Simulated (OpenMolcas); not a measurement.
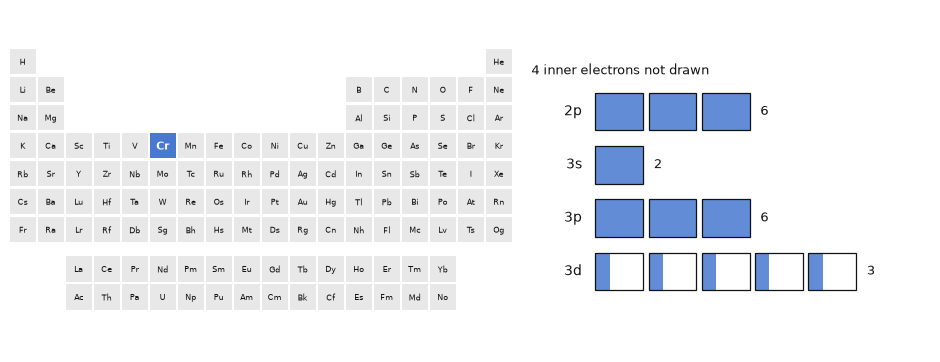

Fig. 1: Left, the place of chromium in the periodic table; right, the outer shells of the leading configuration of the lowest level: a box for each of the 2l + 1 orbitals, shaded by the share of the shell that is filled, with the electron count at the right.

## Multiconfigurational calculation for Cr³⁺ complex (part 1 of 2)

- system: Cr³⁺ with 6 ligands (NH3; octahedron, 1.98 Å), with no charges around it.
- method: state-averaged CASSCF, active space 3 electrons in the shell 3d, basis ANO-RCC-VTZP on the metal and ANO-RCC-VDZP on the ligands, DKH2 scalar Hamiltonian, spin-orbit coupling by RASSI with atomic mean-field integrals (OpenMolcas)

## The program's output (extracts)
```
--- SEWARD ---
Basis set label: CR.ANO-RCC...6S5P3D2F1G.

      Electronic valence basis set:
      ------------------
      Associated Effective Charge  24.000000 au
      Associated Actual Charge     24.000000 au
      Nuclear Model: Point charge

      Shell  nPrim  nBasis  Cartesian Spherical Contaminant
         s      21       6        X
         p      15       5        X
         d      10       3                 X
         f       6       2                 X
         g       4       1                 X
                  Relativistic Douglas-Kroll-Hess integrals:
                    - DKH order of Hamiltonian: 2
                    - DKH order of Properties : 0
                  Atomic mean-field integrals
--- RASSCF ---
Wave function specifications:
      -----------------------------

      Number of closed shell electrons          78
      Number of electrons in active shells       3
      Max number of holes in RAS1 space          0
      Max nr of electrons in RAS3 space          0
      Number of inactive orbitals               39
      Number of active orbitals                  5
      Number of secondary orbitals             189
      Spin quantum number                      1.5
      State symmetry                             1
Orbital specifications:
      -----------------------

      Symmetry species                           1   2
                                                ag  au
      Frozen orbitals                            0   0
      Inactive orbitals                         18  21
      Active orbitals                            5   0
      RAS1 orbitals                              0   0
      RAS2 orbitals                              5   0
      RAS3 orbitals                              0   0
      Secondary orbitals                        94  95
      Deleted orbitals                           0   0
      Number of basis functions                117 116
      Number of CSFs                            10
      Number of root(s) required                10
      Iter CI   SX   CI       RASSCF       Energy    max ROT     max BLB   max BLB  Level Ln srch  Step   QN
          iter iter root      energy       change     param      element    value   shift minimum  type update
 Nr of preliminary CI iterations:   1
      Total energies have been shifted. Add                -1000.00 au
        1   1   15    0  -385.72496317    0.00E+00  -1.23E-01*   4  32 2 -2.54E-01*  0.82   0.00    SX    NO
        2   1   17    0  -386.03646361   -3.12E-01* -7.44E-02   18  23 1  1.26E-01*  0.64   0.00    SX    NO
        3   1   15    0  -386.08698837   -5.05E-02* -3.65E-02   17  21 1  6.52E-02*  0.68   0.00    SX    NO
        4   1   14    0  -386.09775959   -1.08E-02*  1.88E-02   17  21 1  3.43E-02*  0.69   0.00    SX    NO
        5   1   13    0  -386.10092512   -3.17E-03*  2.25E-02   17  21 1  2.01E-02*  0.69   2.29    LS   YES
        6   1   13    0  -386.10239634   -1.47E-03* -2.98E-03    5  33 2 -5.00E-03*  0.69   1.08    QN   YES
        7   1   12    0  -386.10246175   -6.54E-05* -1.09E-03   13  55 1  8.05E-04*  0.69   1.31    QN   YES
        8   1   10    0  -386.10247218   -1.04E-05* -1.73E-04   13  30 1 -5.74E-04*  0.69   1.07    QN   YES
        9   1   10    0  -386.10247294   -7.58E-07* -8.96E-05    5  33 2  1.82E-04*  0.69   1.31    QN   YES
       10   1    8    0  -386.10247308   -1.41E-07*  1.36E-05   13  68 1  4.24E-05   0.69   1.16    QN   YES
       11   1    7    0  -386.10247309   -1.03E-08*  4.86E-06   13  30 1  1.55E-05   0.69   1.29    QN   YES
       12   1    6    0  -386.10247309   -1.42E-09  -2.15E-06   13  30 1  5.96E-06   0.69   1.24    QN   YES
      Convergence after 12 iterations
       13   1    6    0  -386.10247309   -1.61E-10  -2.15E-06    4  32 2 -1.49E-06   0.69   1.24    QN   YES
      Natural orbitals and occupation numbers for root  1
      sym 1:   1.000000   1.000000   0.000000   1.000000   0.000000
      Natural orbitals and occupation numbers for root  2
      sym 1:   0.499989   1.000000   0.499989   0.500011   0.500011
      Natural orbitals and occupation numbers for root  3
      sym 1:   0.746656   0.253344   0.253344   1.000000   0.746656
::    RASSCF root number  1 Total energy:  -1386.25933239
::    RASSCF root number  2 Total energy:  -1386.14617528
::    RASSCF root number  3 Total energy:  -1386.14579031
::    RASSCF root number  4 Total energy:  -1386.14579031
::    RASSCF root number  5 Total energy:  -1386.10045146
::    RASSCF root number  6 Total energy:  -1386.10039780
::    RASSCF root number  7 Total energy:  -1386.10039780
::    RASSCF root number  8 Total energy:  -1386.00950453
::    RASSCF root number  9 Total energy:  -1386.00844552
::    RASSCF root number 10 Total energy:  -1386.00844552
--- RASSCF ---
Wave function specifications:
      -----------------------------

      Number of closed shell electrons          78
      Number of electrons in active shells       3
      Max number of holes in RAS1 space          0
      Max nr of electrons in RAS3 space          0
      Number of inactive orbitals               39
      Number of active orbitals                  5
      Number of secondary orbitals             189
      Spin quantum number                      0.5
      State symmetry                             1
Orbital specifications:
      -----------------------

      Symmetry species                           1   2
                                                ag  au
      Frozen orbitals                            0   0
      Inactive orbitals                         18  21
      Active orbitals                            5   0
      RAS1 orbitals                              0   0
      RAS2 orbitals                              5   0
      RAS3 orbitals                              0   0
      Secondary orbitals                        94  95
      Deleted orbitals                           0   0
      Number of basis functions                117 116
      Number of CSFs                            40
      Number of root(s) required                40
      Iter CI   SX   CI       RASSCF       Energy    max ROT     max BLB   max BLB  Level Ln srch  Step   QN
          iter iter root      energy       change     param      element    value   shift minimum  type update
 Nr of preliminary CI iterations:   1
      Total energies have been shifted. Add                -1000.00 au
        1   1   14    0  -386.00156456    0.00E+00  -1.47E-02   22  28 1 -1.37E-02*  0.66   0.00    SX    NO
        2   1   14    0  -386.00298193   -1.42E-03* -4.86E-03   17  23 1  8.65E-03*  0.65   0.00    SX    NO
        3   1   13    0  -386.00333227   -3.50E-04*  3.08E-03   17  23 1  4.08E-03*  0.65   0.00    SX    NO
        4   1   13    0  -386.00343404   -1.02E-04* -1.61E-03   17  23 1  2.87E-03*  0.65   0.00    SX    NO
        5   1   12    0  -386.00346633   -3.23E-05* -2.01E-03   17  23 1  1.55E-03*  0.65   2.26    LS   YES
        6   1   11    0  -386.00348089   -1.46E-05* -3.89E-04    6  30 1  1.21E-03*  0.65   1.01    QN   YES
        7   1   10    0  -386.00348243   -1.54E-06* -1.37E-04    6  30 1 -1.91E-04*  0.65   0.84    QN   YES
        8   1    8    0  -386.00348266   -2.34E-07* -5.77E-05   10  19 1  5.90E-05   0.65   1.42    LS   YES
        9   1    9    0  -386.00348268   -2.27E-08* -3.46E-05    6  30 1  8.72E-05   0.65   1.00    QN   YES
       10   1    7    0  -386.00348271   -2.12E-08*  1.66E-05   10  19 1  1.76E-05   0.65   1.36    QN   YES
       11   1    6    0  -386.00348271   -2.52E-09   3.42E-06   16  30 1 -7.81E-06   0.65   1.16    QN   YES
      Convergence after 11 iterations
       12   1    6    0  -386.00348271   -2.84E-10   3.42E-06   16  30 1 -4.96E-06   0.65   1.16    QN   YES
      Natural orbitals and occupation numbers for root  1
      sym 1:   1.021073   0.967666   0.004786   0.980922   0.025553
      Natural orbitals and occupation numbers for root  2
      sym 1:   0.971575   1.021876   0.025544   0.976210   0.004794
      Natural orbitals and occupation numbers for root  3
      sym 1:   0.997350   0.990235   0.007532   0.997350   0.007532
::    RASSCF root number  1 Total energy:  -1386.17100993
::    RASSCF root number  2 Total energy:  -1386.17100993
::    RASSCF root number  3 Total energy:  -1386.16718101
::    RASSCF root number  4 Total energy:  -1386.16698041
::    RASSCF root number  5 Total energy:  -1386.16698041
::    RASSCF root number  6 Total energy:  -1386.12602121
::    RASSCF root number  7 Total energy:  -1386.12602121
::    RASSCF root number  8 Total energy:  -1386.12564966
::    RASSCF root number  9 Total energy:  -1386.07450059
::    RASSCF root number 10 Total energy:  -1386.06400492
::    RASSCF root number 11 Total energy:  -1386.06364679
::    RASSCF root number 12 Total energy:  -1386.06364679
::    RASSCF root number 13 Total energy:  -1386.05845977
::    RASSCF root number 14 Total energy:  -1386.05845977
::    RASSCF root number 15 Total energy:  -1386.05807584
::    RASSCF root number 16 Total energy:  -1386.04793340
::    RASSCF root number 17 Total energy:  -1386.04793340
::    RASSCF root number 18 Total energy:  -1386.03014349
::    RASSCF root number 19 Total energy:  -1386.03000503
::    RASSCF root number 20 Total energy:  -1386.03000503
::    RASSCF root number 21 Total energy:  -1385.99565505
::    RASSCF root number 22 Total energy:  -1385.99565505
::    RASSCF root number 23 Total energy:  -1385.99543750
::    RASSCF root number 24 Total energy:  -1385.98636443
::    RASSCF root number 25 Total energy:  -1385.95024885
::    RASSCF root number 26 Total energy:  -1385.94961506
::    RASSCF root number 27 Total energy:  -1385.94961506
::    RASSCF root number 28 Total energy:  -1385.94140925
::    RASSCF root number 29 Total energy:  -1385.94140925
::    RASSCF root number 30 Total energy:  -1385.94107332
```

(Continued in part 2.) Outcome of the run: converged.

Time and hardware: the OpenMolcas run behind this (25 atoms in its input) needed 70 s on one thread of Arm Neoverse V1. Launch command: `OMP_NUM_THREADS=1 MOLCAS_MEM=2457 MOLCAS_PROJECT=a pymolcas a.inp > a.log`. The host was shared with other jobs.
